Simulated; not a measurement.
# InP (wurtzite type): testing the settings of Wannier runs

Does this Wannier input for InP (wurtzite type) end well? It is run as it stands.

Computed with an electronic-structure code (plane waves, PAW; settings as the input shows, unless a step's input says otherwise).

**1. The system as given**

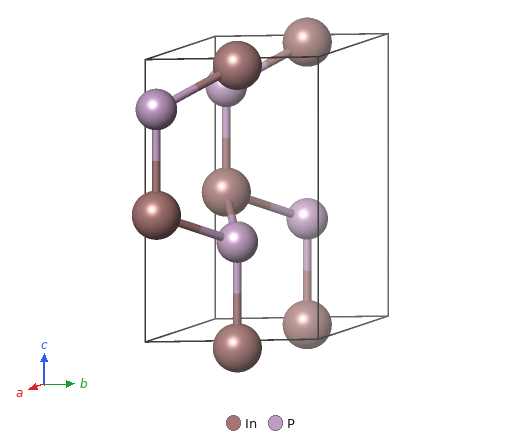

The starting structure, seen slightly off an axis (indium brown, phosphorus pink). 2×1×1 cells are drawn. Atoms on the faces are drawn again on the opposite ones.

Structure file:

```
In P
1.0
     4.17026    0.00000    0.00000
    -2.08513    3.61155    0.00000
     0.00000    0.00000    6.84488
In P
2 2
Direct
  0.33333 0.66667 0.00025
  0.66667 0.33333 0.50025
  0.33333 0.66667 0.37475
  0.66667 0.33333 0.87475
```

Cell and atoms come from an earlier r2SCAN relaxation. No run includes spin-orbit coupling, which matters for In.

**2. Input 1**

File input.yaml:

```yaml
crystal:
  lattice:
    - [4.1702585903, 0.0, 0.0]
    - [-2.0851292951, 3.6115498795, 0.0]
    - [0.0, 0.0, 6.8448796769]
  atoms:
    - { symbol: In, position: [0.3333333333, 0.6666666667, 0.0002475796] }
    - { symbol: In, position: [0.6666666667, 0.3333333333, 0.5002475796] }
    - { symbol: P, position: [0.3333333333, 0.6666666667, 0.3747524204] }
    - { symbol: P, position: [0.6666666667, 0.3333333333, 0.8747524204] }
kpoints:
  mp_grid: { grid: [6, 6, 4] }
  band_path:
    path:
      - [[0.0, 0.0, 0.0], [0.5, 2.801465770494e-17, 5.124633145331e-19], [0.3333333333333, 0.3333333333333, 3.416422096888e-19], [0.0, 0.0, 0.0], [-2.070770823804e-36, 1.724660145506e-37, 0.5], [0.5, 2.796709180983e-17, 0.5], [0.3333333333333, 0.3333333333333, 0.5], [-2.070770823804e-36, 1.724660145506e-37, 0.5]]
      - [[0.5, 2.796709180983e-17, 0.5], [0.5, 2.801465770494e-17, 5.124633145331e-19]]
      - [[0.3333333333333, 0.3333333333333, 0.5], [0.3333333333333, 0.3333333333333, 3.416422096888e-19]]
    npoints: 10
hamiltonian:
  xc: pbe
scf:
  occupations: { method: fixed }
  n_extra_bands: 16
output:
  forces: false
  stress: false
  eigenvalues: true
  wannier:
    kmesh: [6, 6, 4]
    projections:
      - { species: P, l: s, shell: 3 }
      - { species: P, l: p, shell: 3 }
      - { species: In, l: s, shell: 5 }
      - { species: In, l: p, shell: 5 }
    minimise: true
    write_hr: true
    conv_tol: 1.0e-08
    max_iter: 1000
    disentanglement: { window: [13.39, -1.25] }
```

On the command line:

```console
$ dft run input.yaml --threads 4 --pin off --max-ram 3686MiB --backend cpu --events-out ev --progress --plain --runs-dir out
```

The program printed:

```text
Error: invalid value for `output.wannier.disentanglement.window`: [13.39, -1.25] eV must be finite with min < max
```

Run time: 0.05 s. Hardware: 4 threads of Arm Neoverse V2, shared host; peak memory 0.074 GiB.

Diagnosis: Refused before any calculation. The outer window runs backwards. Fix: put the lower energy first.

**3. Summary**

| input | settings | ended | fault | time |
| --- | --- | --- | --- | --- |
| 1 | PBE, 16 functions, 6×6×4, window 13.39 to -1.25 eV | refused | the outer window runs backwards | 0.05 s |

1 refused. No run passed without a fault or warning, so no result is quoted.
